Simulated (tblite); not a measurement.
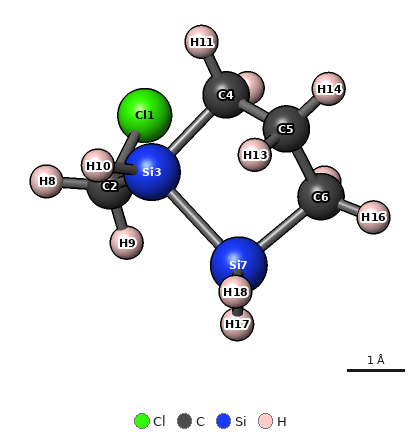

Figure 1. The starting structure (ball-and-stick view, seen at a tilt; atoms are numbered from 1 in the order of the input).

# Run report: C4H11ClSi2, geometry relaxation (part 1 of 4)

System: C4H11ClSi2.
Method: GFN2-xTB geometry optimisation, gas phase (tblite 0.8.0).

## The input
```
{"job": {"kind": "relax", "xc": "GFN2-xTB", "basis": "xTB"}, "charge": 0, "multiplicity": 1}
Cl     2.336400    -2.125700    -0.132700
C      2.437200    -0.364000    -0.334000
Si     0.998400     0.450500     0.474000
C     -0.258700    -0.777400     1.143800
C     -1.568200    -0.123000     0.782600
C     -1.682500    -0.147600    -0.743600
Si    -0.431900     1.224900    -1.113000
H      3.362100     0.044400     0.149200
H      2.414400    -0.127400    -1.415200
H      1.324200     1.487300     1.438200
H     -0.127000    -0.901000     2.233200
H     -0.124000    -1.722700     0.582100
H     -1.446700     0.961500     1.047400
H     -2.435800    -0.536300     1.283300
H     -1.263800    -1.082600    -1.111900
H     -2.683600     0.095200    -1.098000
H      0.125200     1.135000    -2.441500
H     -0.984400     2.515200    -0.755500
```

The first line tells a small driver script what to run in tblite; the rest is the geometry in Å.

Command:
```bash
OMP_NUM_THREADS=1 python <driver script> task.json out
```

## What the program printed
```
step      E/eV     max force
  0    -601.90455    1.638
  1    -602.04308    0.933
  2    -602.16866    0.881
  3    -602.29566    1.132
  4    -602.39020    0.600
  5    -602.42524    0.488
  6    -602.45865    0.645
  7    -602.49866    0.906
  8    -602.54233    0.744
  9    -602.57959    0.573
 10    -602.61041    0.414
 11    -602.63401    0.553
 12    -602.65075    0.497
 13    -602.66281    0.248
 14    -602.67113    0.217
 15    -602.67884    0.291
 16    -602.68825    0.391
 17    -602.69849    0.337
 18    -602.70709    0.222
 19    -602.71334    0.199
 20    -602.71838    0.214
 21    -602.72259    0.181
 22    -602.72587    0.139
 23    -602.72841    0.111
 24    -602.73056    0.121
 25    -602.73248    0.121
 26    -602.73419    0.099
 27    -602.73579    0.096
 28    -602.73737    0.089
 29    -602.73873    0.080
 30    -602.73971    0.073
 31    -602.74050    0.077
 32    -602.74138    0.071
 33    -602.74241    0.084
 34    -602.74332    0.085
 35    -602.74395    0.064
 36    -602.74441    0.047
 37    -602.74481    0.048
 38    -602.74515    0.046
 39    -602.74537    0.033
 40    -602.74553    0.030
 41    -602.74572    0.038
 42    -602.74595    0.035
 43    -602.74619    0.040
 44    -602.74643    0.038
 45    -602.74666    0.038
 46    -602.74695    0.045
 47    -602.74734    0.047
 48    -602.74781    0.054
 49    -602.74828    0.047
 50    -602.74867    0.042
 51    -602.74899    0.047
 52    -602.74933    0.047
 53    -602.74978    0.051
 54    -602.75036    0.061
 55    -602.75096    0.050
 56    -602.75141    0.043
 57    -602.75169    0.035
 58    -602.75189    0.046
 59    -602.75211    0.047
 60    -602.75241    0.043
 61    -602.75274    0.038
 62    -602.75304    0.037
 63    -602.75330    0.039
 64    -602.75359    0.042
 65    -602.75398    0.050
 66    -602.75447    0.053
 67    -602.75504    0.057
 68    -602.75565    0.066
 69    -602.75631    0.065
 70    -602.75694    0.051
 71    -602.75739    0.037
 72    -602.75767    0.034
 73    -602.75790    0.033
 74    -602.75817    0.035
 75    -602.75849    0.047
 76    -602.75880    0.045
 77    -602.75913    0.046
 78    -602.75946    0.051
 79    -602.75975    0.042
 80    -602.76011    0.050
 81    -602.76041    0.045
 82    -602.76065    0.040
 83    -602.76090    0.051
 84    -602.76127    0.055
 85    -602.76182    0.083
 86    -602.76248    0.083
 87    -602.76313    0.054
 88    -602.76371    0.057
 89    -602.76432    0.089
 90    -602.76506    0.176
 91    -602.76663    0.137
 92    -602.77202    0.124
 93    -602.77434    0.165
 94    -602.77441    0.213
 95    -602.77707    0.123
 96    -602.77861    0.102
 97    -602.78098    0.102
 98    -602.78338    0.125
 99    -602.78489    0.109
100    -602.78659    0.090
101    -602.78842    0.101
102    -602.79159    0.118
103    -602.79374    0.157
104    -602.79629    0.138
105    -602.79810    0.155
106    -602.80078    0.125
107    -602.80348    0.103
108    -602.80522    0.098
109    -602.80623    0.086
110    -602.80725    0.085
111    -602.80815    0.072
112    -602.80896    0.104
113    -602.81002    0.103
114    -602.81107    0.073
115    -602.81239    0.062
116    -602.81307    0.069
117    -602.81458    0.128
118    -602.81635    0.171
119    -602.81949    0.194
120    -602.82330    0.134
121    -602.82545    0.181
122    -602.82732    0.269
123    -602.82902    0.129
124    -602.83011    0.094
125    -602.83153    0.097
126    -602.83324    0.105
127    -602.83425    0.094
128    -602.83530    0.070
129    -602.83634    0.069
130    -602.83748    0.091
131    -602.83829    0.078
132    -602.83874    0.055
133    -602.83892    0.040
134    -602.83911    0.035
135    -602.83924    0.029
136    -602.83940    0.020
137    -602.83946    0.020
138    -602.83956    0.024
139    -602.83962    0.031
140    -602.83968    0.032
141    -602.83974    0.029
142    -602.83983    0.022
143    -602.83991    0.021
144    -602.83997    0.016
145    -602.84000    0.014
146    -602.84002    0.013
147    -602.84004    0.016
148    -602.84008    0.020
149    -602.84011    0.020
150    -602.84015    0.017
151    -602.84019    0.016
152    -602.84022    0.016
153    -602.84026    0.015
154    -602.84031    0.013
155    -602.84036    0.013
156    -602.84041    0.014
157    -602.84045    0.017
158    -602.84049    0.016
159    -602.84052    0.011
160    -602.84055    0.011
161    -602.84057    0.010
162    -602.84059    0.009
```

## Trajectory as extended XYZ (Å, eV, eV/Å), 45 of the 163 frames kept, from step=0 to step=162
```
18
Properties=species:S:1:pos:R:3:forces:R:3 step=0 energy=-601.90455
Cl    2.3364   -2.1257   -0.1327    0.4390  -0.0150  -0.1270
C     2.4372   -0.3640   -0.3340    1.5810   0.2290  -0.3630
Si    0.9984    0.4505    0.4740   -0.8560   0.9420   0.3570
C    -0.2587   -0.7774    1.1438    0.4820  -0.3350   0.4590
C    -1.5682   -0.1230    0.7826   -0.1610   0.7110  -0.0930
C    -1.6825   -0.1476   -0.7436    0.2700   0.6540   0.2250
Si   -0.4319    1.2249   -1.1130    0.3000   0.1970  -0.5970
H     3.3621    0.0444    0.1492   -0.4830  -0.7620  -0.7520
H     2.4144   -0.1274   -1.4152    0.4550  -0.3350   0.5970
H     1.3242    1.4873    1.4382    0.3430   0.0280   0.3890
H    -0.1270   -0.9010    2.2332   -0.2820  -0.3590  -0.5120
H    -0.1240   -1.7227    0.5821   -0.3040   0.1900   0.8050
H    -1.4467    0.9615    1.0474   -0.7880  -0.8200   0.4730
H    -2.4358   -0.5363    1.2833   -0.1020  -0.1680   0.1190
H    -1.2638   -1.0826   -1.1119   -0.7190  -0.0890  -0.2260
H    -2.6836    0.0952   -1.0980    0.0840  -0.5100   0.0060
H     0.1252    1.1350   -2.4415   -0.0390   0.1720  -0.5670
H    -0.9844    2.5152   -0.7555   -0.2210   0.2710  -0.1910
18
Properties=species:S:1:pos:R:3:forces:R:3 step=4 energy=-602.39020
Cl    2.4075   -2.1207   -0.1518    0.0950  -0.1000   0.0270
C     2.4805   -0.3543   -0.3331   -0.4150  -0.0240   0.2380
Si    0.9769    0.5298    0.4832    0.5420  -0.2270  -0.1220
C    -0.2439   -0.7570    1.1636   -0.2140   0.1900  -0.0190
C    -1.5802   -0.1178    0.7894   -0.0690  -0.1470   0.0900
C    -1.6579   -0.0907   -0.7363   -0.2660  -0.2720  -0.1030
Si   -0.4032    1.2718   -1.1924   -0.1430  -0.0260   0.1070
H     3.4057   -0.0268    0.0898    0.5450   0.0940   0.2030
H     2.4908   -0.1631   -1.3924    0.1070   0.0470  -0.3430
H     1.3811    1.4982    1.5088    0.1590  -0.1080   0.1110
H    -0.1635   -0.9575    2.2213   -0.0240   0.1520   0.3860
H    -0.1621   -1.7256    0.6805    0.0630  -0.0960  -0.1360
H    -1.5610    0.9094    1.1397   -0.2000   0.3010   0.2600
H    -2.4408   -0.5675    1.2852   -0.0080  -0.4290  -0.2130
H    -1.3699   -1.0711   -1.1315    0.1290   0.1210   0.0550
H    -2.6746    0.0361   -1.0942   -0.1730   0.3530   0.0540
H     0.1203    1.1642   -2.5441   -0.1100   0.1490  -0.2620
H    -1.0143    2.5489   -0.7974   -0.0200   0.0220  -0.3330
18
Properties=species:S:1:pos:R:3:forces:R:3 step=7 energy=-602.49866
Cl    2.4414   -2.1304   -0.1538   -0.0090  -0.0030   0.0490
C     2.4908   -0.3537   -0.3234    0.8540  -0.0650  -0.2940
Si    1.0126    0.5334    0.4802   -0.3590  -0.0420   0.1430
C    -0.2543   -0.7388    1.1767    0.1470  -0.1320   0.1600
C    -1.5968   -0.1203    0.8002   -0.1040   0.1710  -0.0050
C    -1.6779   -0.0885   -0.7363   -0.0180   0.2470   0.1660
Si   -0.4077    1.2753   -1.2088    0.0380  -0.2210   0.0070
H     3.4618   -0.0452    0.0867   -0.3170  -0.0500  -0.0610
H     2.5269   -0.1717   -1.4056   -0.0090  -0.0100   0.2890
H     1.4207    1.4837    1.5422    0.1020  -0.2320  -0.1080
H    -0.1796   -0.9501    2.2515   -0.0250   0.3230  -0.1690
H    -0.1673   -1.7262    0.7001    0.0370   0.2940   0.0090
H    -1.6257    0.9131    1.1956   -0.1350  -0.3190  -0.1130
H    -2.4435   -0.6338    1.2588    0.0210  -0.2670  -0.1350
H    -1.3870   -1.0603   -1.1337    0.0850  -0.0310   0.0320
H    -2.6958    0.0625   -1.0863   -0.0810   0.2610   0.0630
H     0.0994    1.1940   -2.6005   -0.2520   0.1070   0.2360
H    -1.0267    2.5633   -0.8552    0.0270  -0.0300  -0.2690
18
Properties=species:S:1:pos:R:3:forces:R:3 step=11 energy=-602.63401
Cl    2.4908   -2.1438   -0.1473    0.0340   0.0030   0.0090
C     2.5776   -0.3682   -0.3304   -0.5100   0.0130   0.2140
Si    1.0322    0.5119    0.4810    0.1280   0.0020  -0.2060
C    -0.2632   -0.7073    1.2038   -0.0920   0.1750  -0.1740
C    -1.6334   -0.1337    0.8142    0.0770  -0.2520  -0.0980
C    -1.7094   -0.0537   -0.7159    0.0970   0.0000  -0.0450
Si   -0.4085    1.2552   -1.2206    0.0760   0.1690   0.1670
H     3.5250   -0.0641    0.0896    0.1180   0.0890   0.0970
H     2.5851   -0.1805   -1.3986    0.1070   0.0120  -0.0830
H     1.4983    1.4127    1.5625    0.0420  -0.1270  -0.1560
H    -0.2032   -0.8745    2.2779    0.0480   0.1160   0.0110
H    -0.1643   -1.6821    0.7268    0.0490  -0.0850   0.0640
H    -1.7467    0.8639    1.2542   -0.1280  -0.1410  -0.0230
H    -2.4360   -0.7731    1.1938    0.0340   0.0330   0.0410
H    -1.4098   -1.0292   -1.1208   -0.2510   0.1440   0.0180
H    -2.7280    0.1514   -1.0571    0.1760   0.0020   0.0730
H     0.0177    1.2514   -2.6309   -0.0730  -0.1290   0.1070
H    -1.0328    2.5701   -0.9940    0.0680  -0.0200  -0.0170
18
Properties=species:S:1:pos:R:3:forces:R:3 step=15 energy=-602.67884
Cl    2.5119   -2.1481   -0.1411   -0.0140   0.0100   0.0290
C     2.5736   -0.3699   -0.3169    0.2500  -0.0530  -0.1400
Si    1.0434    0.5080    0.4553   -0.1090   0.0190   0.0650
C    -0.2655   -0.6854    1.1957    0.0980  -0.1160   0.0480
C    -1.6435   -0.1615    0.8075   -0.0270   0.0780   0.0380
C    -1.7061   -0.0329   -0.7107   -0.0490  -0.0010   0.0020
Si   -0.3962    1.2706   -1.2009   -0.0660   0.0190  -0.0930
H     3.5337   -0.0612    0.1023   -0.2220   0.0100   0.0660
H     2.6210   -0.1846   -1.3912   -0.0050  -0.0250   0.0600
H     1.5374    1.3657    1.5414    0.0800   0.0710   0.0010
H    -0.2015   -0.8177    2.2773    0.0750   0.0760  -0.0550
H    -0.1517   -1.6759    0.7509    0.0540  -0.0540   0.0760
H    -1.8140    0.8150    1.2692   -0.0200   0.0170   0.0360
H    -2.4278   -0.8270    1.1746    0.0050  -0.1030  -0.0200
H    -1.4553   -1.0067   -1.1251   -0.0090  -0.0890  -0.1870
H    -2.7172    0.1938   -1.0364   -0.0720   0.1230  -0.0420
H    -0.0256    1.2445   -2.6206    0.0400  -0.1590  -0.0120
H    -1.0252    2.5796   -1.0431   -0.0070   0.1760   0.1270
18
Properties=species:S:1:pos:R:3:forces:R:3 step=18 energy=-602.70709
Cl    2.5192   -2.1505   -0.1305    0.0030  -0.0250   0.0110
C     2.5749   -0.3776   -0.3199    0.0480  -0.0290  -0.0210
Si    1.0463    0.5064    0.4375   -0.1810   0.0390   0.1020
C    -0.2563   -0.6867    1.1883   -0.0410   0.0230   0.0590
C    -1.6503   -0.1781    0.8063    0.0510  -0.0490  -0.0630
C    -1.7122   -0.0292   -0.7145   -0.0730   0.0740  -0.0010
Si   -0.4028    1.2918   -1.1921   -0.1480  -0.0810  -0.1450
H     3.5037   -0.0478    0.1338    0.0450  -0.0050   0.0640
H     2.6428   -0.1896   -1.3869    0.0300  -0.0300  -0.0890
H     1.5738    1.3506    1.5195    0.0400   0.0830   0.0150
H    -0.1797   -0.7656    2.2729    0.0490  -0.0430  -0.0110
H    -0.1287   -1.6937    0.7776   -0.0210   0.0990   0.1110
H    -1.8541    0.7922    1.2817    0.1030  -0.1710  -0.0500
H    -2.4196   -0.8727    1.1625    0.0810  -0.0070  -0.0590
H    -1.4908   -1.0033   -1.1650   -0.0200   0.1820  -0.0060
H    -2.7173    0.2438   -1.0304   -0.0530   0.0110  -0.0080
H    -0.0406    1.1975   -2.6135    0.0240  -0.0480   0.0210
H    -1.0169    2.6189   -1.0389    0.0640  -0.0220   0.0720
18
Properties=species:S:1:pos:R:3:forces:R:3 step=22 energy=-602.72587
Cl    2.5329   -2.1561   -0.1221   -0.0220   0.0470   0.0020
C     2.5815   -0.3810   -0.3212   -0.0470   0.0370   0.0350
Si    1.0357    0.5155    0.4322    0.1090   0.0160  -0.0850
C    -0.2555   -0.6772    1.1942    0.0550   0.0080   0.0010
C    -1.6536   -0.2011    0.7974   -0.0110  -0.0080   0.0160
C    -1.7325   -0.0087   -0.7167   -0.0470   0.0230  -0.0010
Si   -0.4249    1.2963   -1.2062    0.0940  -0.0010   0.0520
H     3.4983   -0.0468    0.1609   -0.0240  -0.0330  -0.0430
H     2.6733   -0.2019   -1.3923    0.0050  -0.0150   0.0800
H     1.6117    1.3480    1.5087   -0.0670   0.0320  -0.0610
H    -0.1636   -0.7333    2.2779   -0.0610   0.0010   0.0450
H    -0.1159   -1.6914    0.8193    0.0400  -0.0220  -0.0200
H    -1.8806    0.7454    1.2948    0.0310   0.0300   0.0300
H    -2.4015   -0.9227    1.1364   -0.0130  -0.0560  -0.0460
H    -1.5258   -0.9671   -1.1956    0.0030   0.0210  -0.0570
H    -2.7346    0.2843   -1.0219   -0.1060  -0.0150   0.0620
H    -0.0535    1.1634   -2.6188    0.0080  -0.0030  -0.0280
H    -1.0002    2.6405   -1.0386    0.0540  -0.0600   0.0180
18
Properties=species:S:1:pos:R:3:forces:R:3 step=26 energy=-602.73419
Cl    2.5295   -2.1512   -0.1162   -0.0400  -0.0430   0.0230
C     2.5784   -0.3796   -0.3161    0.0520  -0.0400  -0.0030
Si    1.0408    0.5201    0.4197   -0.0650  -0.0420   0.0620
C    -0.2467   -0.6732    1.1960   -0.0320  -0.0220  -0.0240
C    -1.6523   -0.2130    0.7936    0.0190   0.0150  -0.0100
C    -1.7494    0.0048   -0.7183    0.0430  -0.0090   0.0050
Si   -0.4209    1.2926   -1.2063   -0.0240  -0.0190  -0.0440
H     3.4919   -0.0498    0.1683    0.0600   0.0140   0.0200
H     2.6845   -0.2083   -1.3837   -0.0110   0.0290  -0.0390
H     1.6113    1.3593    1.4888   -0.0410   0.0720  -0.0180
H    -0.1674   -0.7188    2.2839   -0.0260   0.0160  -0.0580
H    -0.0994   -1.6916    0.8330    0.0500   0.0030  -0.0160
H    -1.8801    0.7276    1.3028   -0.0410  -0.0180   0.0320
H    -2.3930   -0.9515    1.1159    0.0280   0.0160   0.0030
H    -1.5407   -0.9423   -1.2204   -0.0550   0.0000  -0.0100
H    -2.7613    0.2979   -1.0030    0.0520  -0.0130   0.0720
H    -0.0557    1.1455   -2.6209   -0.0010   0.0180  -0.0010
H    -0.9782    2.6378   -1.0287    0.0330   0.0230   0.0040
18
Properties=species:S:1:pos:R:3:forces:R:3 step=29 energy=-602.73873
Cl    2.5209   -2.1533   -0.1090   -0.0060  -0.0360   0.0080
C     2.5838   -0.3837   -0.3128   -0.0450   0.0420   0.0240
Si    1.0376    0.5173    0.4186    0.0750   0.0030  -0.0290
C    -0.2441   -0.6746    1.1927   -0.0270   0.0070  -0.0040
C    -1.6493   -0.2185    0.7908   -0.0180  -0.0400  -0.0120
C    -1.7530    0.0117   -0.7182   -0.0110  -0.0290   0.0020
Si   -0.4185    1.2892   -1.2116   -0.0450   0.0160   0.0200
H     3.4955   -0.0510    0.1740    0.0480  -0.0190   0.0170
H     2.6897   -0.2083   -1.3807   -0.0020  -0.0020  -0.0100
H     1.6027    1.3787    1.4724   -0.0360   0.0540  -0.0050
H    -0.1754   -0.7079    2.2790    0.0220  -0.0220   0.0380
H    -0.0809   -1.6929    0.8382   -0.0100  -0.0140  -0.0240
H    -1.8873    0.7145    1.3136   -0.0070  -0.0600  -0.0260
H    -2.3843   -0.9669    1.1042    0.0200   0.0230   0.0110
H    -1.5599   -0.9292   -1.2387   -0.0260  -0.0190   0.0450
H    -2.7705    0.3039   -0.9789    0.0380   0.0560   0.0050
H    -0.0570    1.1373   -2.6237    0.0030   0.0200  -0.0430
H    -0.9589    2.6399   -1.0216    0.0270   0.0170  -0.0170
```

The GFN2-xTB geometry optimisation behind this (18 atoms in its input) needed 4.4 s on one thread of Intel Xeon at 2.5 GHz, with a peak memory of 0.18 GiB. The host was shared, so the time is rough.
